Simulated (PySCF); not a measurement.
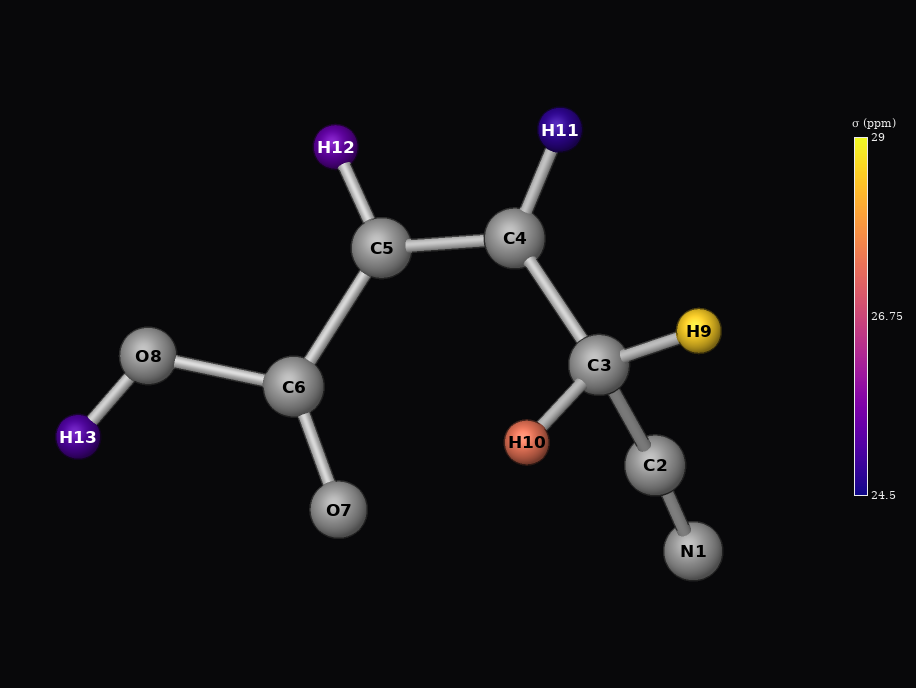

Atoms are coloured by their isotropic NMR shieldings (H only, the others grey). Geometry: a frame of a GFN2-xTB molecular-dynamics simulation, not a minimum. Method: GIAO PBE0/pcSseg-1 NMR shielding, non-relativistic, gas phase (PySCF 2.14.0).

List the isotropic NMR shieldings of the H atoms.

```json
{"atom": "H9", "σ (ppm)": "28.55"}
{"atom": "H10", "σ (ppm)": "27.43"}
{"atom": "H11", "σ (ppm)": "24.77"}
{"atom": "H12", "σ (ppm)": "25.31"}
{"atom": "H13", "σ (ppm)": "25.11"}
```

Time and hardware: the PBE0/pcSseg-1 NMR shielding run behind this (13 atoms in its input) took 13 s (wall time) on one thread of AMD EPYC 7R13, with a peak memory of 0.82 GiB. The host was shared, so the time is rough.
